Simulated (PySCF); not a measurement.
# Run report: C$_{3}$H$_{10}$ClGaS, NMR shielding calculation

- system: C$_{3}$H$_{10}$ClGaS
- method: GIAO PBE0/pcSseg-1 NMR shielding, non-relativistic, gas phase (PySCF 2.14.0)

The geometry comes from this level: GFN2-xTB. Figures and captions count atoms from 1; the log counts them from 0 in places.

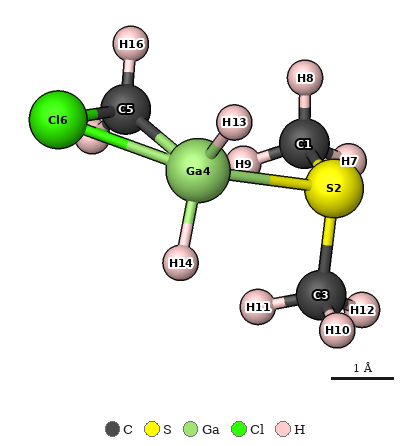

Figure 1. The structure as given in the input (ball-and-stick view, seen at a tilt; atoms are numbered from 1 in the order of the input). Sticks mark near contacts. Bond lengths as drawn: Cl–Ga 2.44 Å, C–Cl 1.83 Å, C–Ga 2.01 Å, C–H 1.09 Å, C–S 1.81 Å, Ga–H 1.54 to 1.55 Å and Ga–S 2.60 Å.

**Results in brief**

```tsv
quantity	value
outcome	converged
total energy	−2902.604296 hartree
HOMO	−7.10 eV
LUMO	0.06 eV
dipole moment	5.21 D
isotropic shielding, C	156.1 to 161.5 ppm
isotropic shielding, S	594.7 ppm
isotropic shielding, Ga	1572.6 ppm
isotropic shielding, Cl	1003.7 ppm
isotropic shielding, H	27.5 to 29.9 ppm
hardware	1 CPU thread, shared host
wall time	50 s
peak memory	0.87 GiB
```

**Remarks**

Spin–orbit coupling is left out, which matters for the heavy atoms.

**Input file**
```
{"job": {"kind": "nmr", "xc": "PBE0", "basis": "pcSseg-1"}, "charge": 0, "multiplicity": 1}
C     -1.044565     1.540087     0.035106
S     -1.329504    -0.034006    -0.822070
C     -1.954339    -1.001739     0.577184
Ga     1.097057    -0.973348    -0.821822
C      2.185593     0.503781     0.005249
Cl     3.482101    -0.742058    -0.342192
H     -2.001535     1.933062     0.365864
H     -0.591265     2.218049    -0.682169
H     -0.372076     1.387774     0.877235
H     -2.173744    -1.996773     0.200448
H     -1.195808    -1.059245     1.357218
H     -2.860989    -0.533570     0.948783
H      1.210429    -1.168958    -2.342254
H      0.788845    -2.179153     0.094908
H      2.263675     0.712856     1.074346
H      2.488528     1.402185    -0.537244
```

The first line tells a small driver script what to run in PySCF; the rest is the geometry in Å.

Launch command:
```bash
OMP_NUM_THREADS=1 python <driver script> task.json out
```

**The program's output**
```
coarse grid: 60312 points
cycle   1  E = -2902.5345437488  dE = -2.440e-01  |g| = 9.344e-01  |ddm| = 3.556e+00
cycle   2  E = -2902.5130434697  dE =  2.150e-02  |g| = 1.030e+00  |ddm| = 8.750e-01
cycle   3  E = -2902.6032814150  dE = -9.024e-02  |g| = 8.655e-02  |ddm| = 5.191e-01
cycle   4  E = -2902.6042334464  dE = -9.520e-04  |g| = 1.953e-02  |ddm| = 9.774e-02
cycle   5  E = -2902.6043401316  dE = -1.067e-04  |g| = 2.901e-03  |ddm| = 2.897e-02
cycle   6  E = -2902.6043417129  dE = -1.581e-06  |g| = 1.208e-03  |ddm| = 3.791e-03
final grid: 124128 points
cycle   7  E = -2902.6042948115  dE =  3.016e-07  |g| = 1.696e-03  |ddm| = 2.871e-03
cycle   8  E = -2902.6042938885  dE =  9.229e-07  |g| = 2.531e-03  |ddm| = 3.544e-03
cycle   9  E = -2902.6042955424  dE = -1.654e-06  |g| = 1.046e-04  |ddm| = 2.161e-03
cycle  10  E = -2902.6042955453  dE = -2.813e-09  |g| = 1.327e-05  |ddm| = 1.108e-04
cycle  11  E = -2902.6042955453  dE = -4.184e-11  |g| = 3.568e-06  |ddm| = 1.625e-05
```

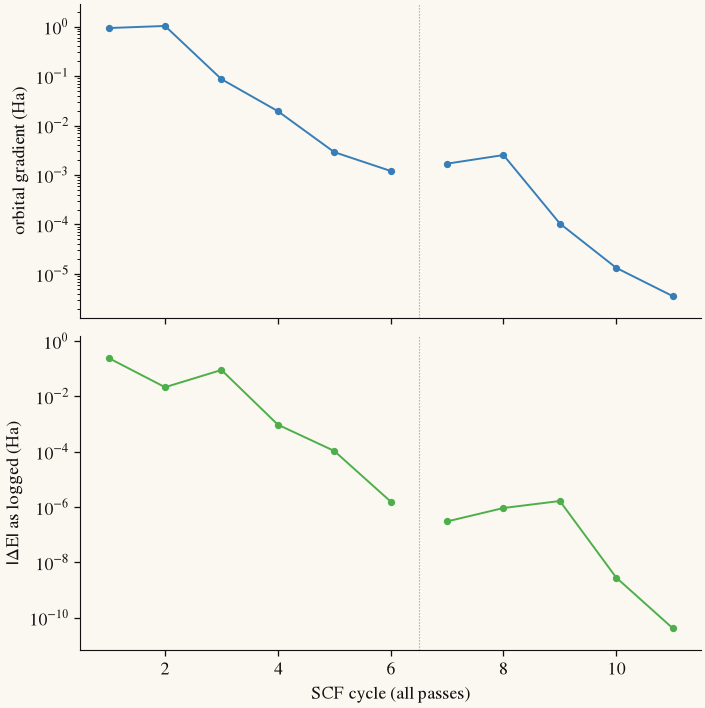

Figure 2. Convergence of the self-consistent field: orbital gradient and size of the energy change against the SCF cycle. The dotted line marks the change from a coarse to the final integration grid. The first 6 cycles use a coarse grid, the final grid takes over at cycle 7, and the field converges after 11 cycles in all.

```
converged SCF energy = -2902.6042955453

GIAO shielding tensors (ppm)
atom      isotropic    diamagn.    paramagn.     s11        s22        s33       span
  0 C      161.540     252.765     -91.225    149.016    151.750    183.853     34.837
  1 S      594.689    1058.158    -463.469    475.856    559.930    748.280    272.425
  2 C      159.071     251.881     -92.810    145.436    149.741    182.035     36.599
  3 Ga    1572.609    2636.053   -1063.444   1419.380   1492.444   1806.001    386.621
  4 C      156.064     252.114     -96.050    123.225    144.521    200.445     77.220
  5 Cl    1003.719    1144.996    -141.277    866.809   1066.842   1077.507    210.698
  6 H       29.685      30.034      -0.349     23.997     27.001     38.058     14.061
  7 H       29.808      31.088      -1.281     24.967     27.142     37.315     12.348
  8 H       29.891      32.491      -2.601     24.587     30.406     34.678     10.091
  9 H       29.569      29.682      -0.113     24.784     26.235     37.686     12.902
 10 H       29.541      31.039      -1.498     24.394     29.585     34.643     10.249
 11 H       29.691      29.483       0.208     24.078     26.950     38.045     13.967
 12 H       27.456      28.679      -1.223     19.441     23.985     38.942     19.501
 13 H       27.775      28.774      -0.999     20.216     25.314     37.796     17.581
 14 H       28.663      30.499      -1.836     23.067     27.634     35.286     12.219
 15 H       28.792      30.165      -1.374     22.966     27.745     35.663     12.697
```

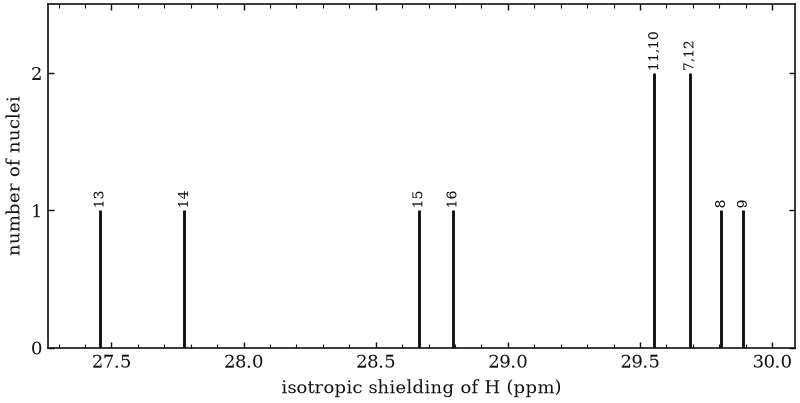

Figure 3. Isotropic shieldings of the hydrogen nuclei in this fixed geometry, labelled by atom number; shielding grows to the right, so chemical shift grows to the left. The least shielded is H13 (27.5 ppm), the most shielded H9 (29.9 ppm).

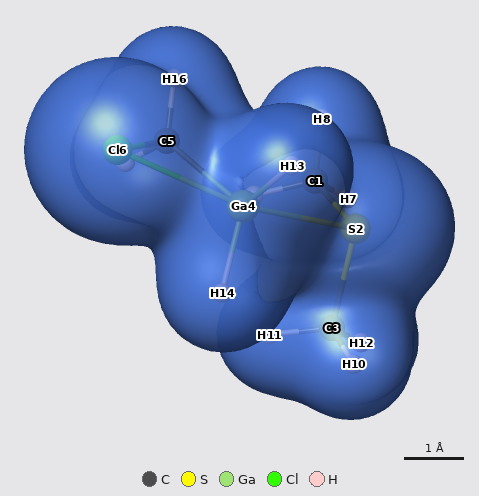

Figure 4. Isosurface of the total electron density at 0.05 e/Å³ (blue), seen at an oblique angle. At this value the surface is in one piece. On the grid the lowest density along these lines, outside the cores, is 1.2 e/Å³ (C–S, 1.81 Å), 1.1 e/Å³ (C–Cl, 1.83 Å), 0.69 e/Å³ (C–Ga, 2.01 Å) and 0.31 e/Å³ (Ga–Cl, 2.44 Å).

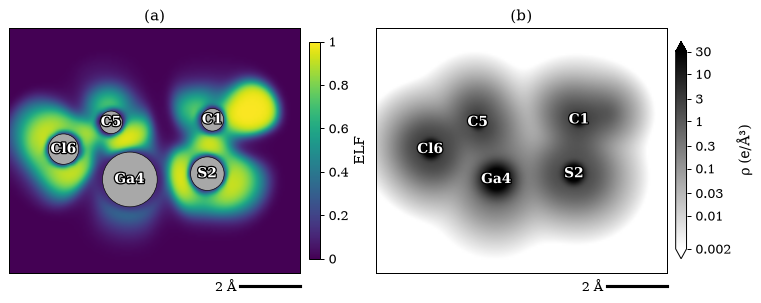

Figure 5. (a) ELF; (b) electron density on the plane of atoms C5, Ga4 and Cl6. Grey discs, where drawn, cover atomic cores. The section cuts through C, S, Ga and Cl sites. C–Ga (2.01 Å): ρ at the midpoint is about 0.7 e/Å³; the ELF peaks at about 0.95 in the valence shell of C, 0.7 Å from its nucleus, and is about 0.50 at the midpoint. Ga–S (2.60 Å): ρ is about 0.33 e/Å³ halfway, with its minimum of 0.28 e/Å³ about 1.1 Å from Ga; the ELF peaks at about 0.95 in the valence shell of S, 0.9 Å from its nucleus, and is about 0.60 at the midpoint.

Hardware used: one thread of Intel Xeon Platinum 8488C. The machine was shared with other jobs.
